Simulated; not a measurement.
# One crystal, many levels of theory: SnS2 (2H monolayer), part 2 of 2

Aim: the gap of SnS2 (2H monolayer) at several levels of theory on one structure, with the time that each takes.

Density functionals, hybrids and G0W0, plane waves, PAW. Known limits of the many-body steps: finite bands, screening cutoff and k mesh; no spin-orbit coupling in G0W0; screening cutoff under 40 eV in some runs; crude mesh.

So far. Step 5 (PBE0 on the 6×6×1 mesh): Over mesh and listed points the gap is 2.214 eV, from k = Γ to k = (0.500, 0.000, 0.000). The least direct gap found is 2.520 eV, at k = Γ. PBE0 against HSE06: 2.214 − 1.508 = +0.706 eV, with the same mesh, files and cutoff, and both edges at the same k points. Step 6 (G0W0@PBE, 6×6×1 mesh, 651 empty bands, screening to 90 …): Over all 7 irreducible mesh points the G0W0 gap is 1.963 eV, from k = Γ to k = (0.000, -0.500, 0.000).

In doubt: masses and optical values from hybrid runs of this build are listed as unsure (step 7), which bears on the screening that GW takes from such a start.

## (7) G0W0@HSE06, 6×6×1 mesh, 302 empty bands, screening to 54 eV, PAW set soft_1 files

This step: G0W0 on HSE06, plane waves, PAW; PAW set soft_1.

The input, input.yaml:

```yaml
crystal:
  lattice:
    - [3.614401902, 0.0, 0.0]
    - [-1.807200951, 3.1301638666, 0.0]
    - [0.0, 0.0, 29.7]
  atoms:
    - { symbol: Sn, position: [0.3333333333, 0.6666666667, 0.5] }
    - { symbol: S, position: [0.6666666667, 0.3333333333, 0.5544052191] }
    - { symbol: S, position: [0.6666666667, 0.3333333333, 0.4455947809] }
  periodic: [true, true, false]
kpoints:
  mp_grid: { grid: [6, 6, 1] }
hamiltonian:
  xc: hse06
  pseudopotentials: { kind: paw, paw: { folder: soft_1 } }
scf:
  occupations: { method: fixed }
gw:
  n_empty_bands: 302
  ecut_chi: 54.0
  qp_bands: [v2, c2]
  qp_kpoints: band_edges
  screening: { model: contour_deformation }
```

The run is started by

```
$ dft run input.yaml --threads 4 --pin off --max-ram 17510MiB --backend cpu --events-out ev --progress --plain --runs-dir out
```

Numbers of over 12 decimals in the logs are rounded to 6 here.

Log:

```text
[...]
Crystal: 3 atoms, lattice volume = 336.016 Å³
Basis set: ecut = 420 eV, 6435 PW (Γ)
Bands: 17, of which v1, the nominal top of the filled ones, is band 13 counted from 1 (12 counted from 0)
Symmetry: 12 space group operations
[...]
k-points: 7 of 36 (time reversal used)
[...]
1    14     -4.2844   -11.4034    -2.7857   -15.0329  0.7817    -3.4283    -3.4405  root
     1    15     -2.0183    -7.6315    -3.6151   -11.8493  0.7867    -1.4080    -1.4156  root
[...]
6    12     -9.3570   -17.0190     2.2628   -14.6045  0.7234    -9.5095    -9.5087  root
     6    13     -7.2604   -18.0882     2.0718   -15.8652  0.7555    -7.4120    -7.4116  root
     6    14     -4.5558   -10.8713    -2.8279   -14.5689  0.7784    -3.6726    -3.6861  root
     6    15     -3.2014    -7.7457    -3.2868   -11.6674  0.7840    -2.5583    -2.5665  root
[key lines of the parts left out:]
Free energy (F): -7833.758216 eV
Fermi energy:    -6.992644 eV
```

It took 5.1 min on 4 threads of Arm Neoverse V1, shared host; peak memory 4.1 GiB; 19 min of CPU time.

This step gave:

```
bands summed                                    : 315
plane waves in the screening matrix             : 299
G0W0 gap over the corrected points              : 2.405 eV
k of the valence top                            : 0, 0, 0
k of the conduction bottom                      : 0, -0.5, 0
starting gap on the mesh                        : 1.508 eV
Z at the valence top                            : 0.7603
Z at the conduction bottom                      : 0.7881
least direct G0W0 gap over the corrected points : 2.675 eV
```

Over all 7 irreducible mesh points the G0W0 gap is 2.405 eV, from k = Γ to k = (0.000, -0.500, 0.000). The HSE06 gap of this run on the mesh is 1.508 eV. The two states that bound the G0W0 gap lie that far apart at the start, so the correction of the gap is 2.405 − 1.508 = +0.897 eV. G0W0@HSE06 against G0W0@PBE with 315 bands (a further run, in the table below): 2.405 − 1.931 = +0.474 eV, with the same mesh, files and cutoffs, and both edges at the same k points.

## (8) All levels together

Each gap is the least one over the points named; times are wall times on shared hosts, not benchmarks. A G0W0 time includes the run's own self-consistent start. Runs with listed points see these and the mesh alone, so an edge that moves elsewhere is missed. Rows marked * are further runs, not shown as steps, whose inputs differ from the G0W0 step on the same start in the columns given; solver thresholds can differ too. Symmetry makes (0.500, 0.000, 0.000) and (0.000, -0.500, 0.000) one point.

| level | mesh | files, cutoff | bands summed, screening | points | gap (eV) | valence top | conduction bottom | least direct gap (eV) | time |
| --- | --- | --- | --- | --- | --- | --- | --- | --- | --- |
| PBE | 6×6×1 | soft_1 PAW, 420 eV | - | mesh and path | 0.779 | Γ | (0.500, 0.000, 0.000) | 1.065 | 3.8 s |
| PBE+SOC | 9×9×1 | soft_1 PAW, 420 eV | - | mesh and path | 0.752 | Γ | (0.500, 0.000, 0.000) | 1.068 | 32 s |
| HSE06 | 6×6×1 | soft_1 PAW, 420 eV | - | mesh and listed points | 1.508 | Γ | (0.500, 0.000, 0.000) | 1.837 | 50 s |
| PBE0 | 6×6×1 | soft_1 PAW, 420 eV | - | mesh and listed points | 2.214 | Γ | (0.500, 0.000, 0.000) | 2.520 | 48 s |
| G0W0@PBE* | 6×6×1 | soft_1 PAW, 420 eV | 120, 27 eV | all 7 irreducible mesh points | 1.941 | Γ | (0.000, -0.500, 0.000) | 2.188 | 25 s |
| G0W0@PBE* | 6×6×1 | soft_1 PAW, 420 eV | 315, 54 eV | all 7 irreducible mesh points | 1.931 | Γ | (0.000, -0.500, 0.000) | 2.199 | 2 min |
| G0W0@PBE | 6×6×1 | soft_1 PAW, 420 eV | 664, 90 eV | all 7 irreducible mesh points | 1.963 | Γ | (0.000, -0.500, 0.000) | 2.234 | 10 min |
| G0W0@PBE* | 9×9×1 | soft_1 PAW, 420 eV | 315, 54 eV | all 12 irreducible mesh points | 2.088 | Γ | (0.000, 0.444, 0.000) | 2.268 | 6.4 min |
| G0W0@PBE* | 3×3×1 | soft_1 PAW, 420 eV | 315, 54 eV | all 3 irreducible mesh points | 1.742 | Γ | Γ | 1.742 | 30 s |
| G0W0@HSE06 | 6×6×1 | soft_1 PAW, 420 eV | 315, 54 eV | all 7 irreducible mesh points | 2.405 | Γ | (0.000, -0.500, 0.000) | 2.675 | 5.1 min |

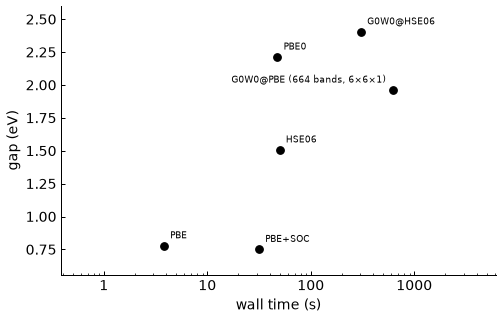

Gap against wall time for the runs shown as steps.

## (9) Results

| Property | Result |
| --- | --- |
| PBE, over mesh and path | 0.779 eV |
| PBE+SOC, over mesh and path | 0.752 eV |
| HSE06, over mesh and listed points | 1.508 eV |
| PBE0, over mesh and listed points | 2.214 eV |
| G0W0@PBE (664 bands, 6×6×1), over all 7 irreducible mesh points | 1.963 eV |
| G0W0@HSE06, over all 7 irreducible mesh points | 2.405 eV |
| known limits | finite bands, screening cutoff and k mesh; no spin-orbit coupling in G0W0; screening cutoff under 40 eV in some runs; crude mesh |

In words: The rows run from 0.752 eV (PBE+SOC) to 2.405 eV (G0W0@HSE06). They differ in mesh, bands and screening cutoff of G0W0 and the points over which the gap was sought as well as in level, so only pairs that share these are like for like. HSE06 against PBE: 1.508 − 0.779 = +0.729 eV, with the same mesh, files and cutoff, and both edges at the same k points. PBE0 against HSE06: 2.214 − 1.508 = +0.706 eV, with the same mesh, files and cutoff, and both edges at the same k points. G0W0@HSE06 against G0W0@PBE with 315 bands: 2.405 − 1.931 = +0.474 eV, with the same mesh, files and cutoffs, and both edges at the same k points. G0W0@PBE (664 bands, 6×6×1) moves the gap of its own start on the mesh by 1.963 − 0.779 = +1.184 eV, between the same two levels. Both edges that PBE shows over mesh and path lie at k points where levels were corrected. Levels at other points were not corrected, so a lower G0W0 gap elsewhere in the zone is not ruled out. G0W0@HSE06 moves the gap of its own start on the mesh by 2.405 − 1.508 = +0.897 eV, between the same two levels. Both edges that HSE06 shows over mesh and listed points lie at k points where levels were corrected. Levels at other points were not corrected, so a lower G0W0 gap elsewhere in the zone is not ruled out. What spin-orbit coupling does to the G0W0 levels was not computed, so no sum with the G0W0 gap is formed. For G0W0@PBE: from 120 bands and 27 eV to 664 bands and 90 eV the gap moves by 1.963 − 1.941 = +0.022 eV (rung by rung 1.941, 1.931, 1.963 eV); bands and screening cutoff rise together, so their parts are not told apart. The gap turns back along the series (1.941, 1.931, 1.963 eV), so no line is drawn and the limit is not known. The other G0W0 rows are shown at one basis each (315 bands), so their distance from the limit is not known here. With the 9×9×1 mesh in place of the 6×6×1 mesh and all else as in the G0W0@PBE row with 315 bands, the gap differs by 2.088 − 1.931 = +0.157 eV, and that of the start by 0.853 − 0.779 = +0.074 eV; an edge lies at another k point, so this need not be the shift of one pair of states. With the 3×3×1 mesh in place of the 6×6×1 mesh and all else as in the G0W0@PBE row with 315 bands, the gap differs by 1.742 − 1.931 = −0.189 eV, and that of the start by 1.038 − 0.779 = +0.259 eV; an edge lies at another k point, so this need not be the shift of one pair of states. The G0W0 runs are scalar-relativistic. G0W0 is shown with one set of atomic data (soft_1 PAW), so the error from the files is not known here. A screening cutoff under 40 eV is crude: G0W0@PBE with 120 bands at 27 eV. The 3×3×1 mesh is crude for this cell: the images of its supercell lie only 11 Å apart. Failed or unusable runs of this series, left out of the table: G0W0@PBE (6×6×1 mesh, soft_1 PAW files, 420 eV, 1196 empty bands) reached its time limit after 25 min.

[Paths, hosts, dates, memory and timing lines, banners, echoed tables and standing remarks are left out of the program output.]

[Logs are printed without paths, hosts, clocks, repeated set-up lines and the standing remarks that a program may print on its own settings, such as how far it seeks lower states.]

[Runs of the session that timed out or met a known fault of the program may be left out.]

[Cells called generated may have been cut or substituted from an entry of the Crystallography Open Database or the Materials Project.]

[Hosts, paths, dates, database ids (printed as entryN), source tags and the programs' standing remarks are cut or masked in the printed files.]
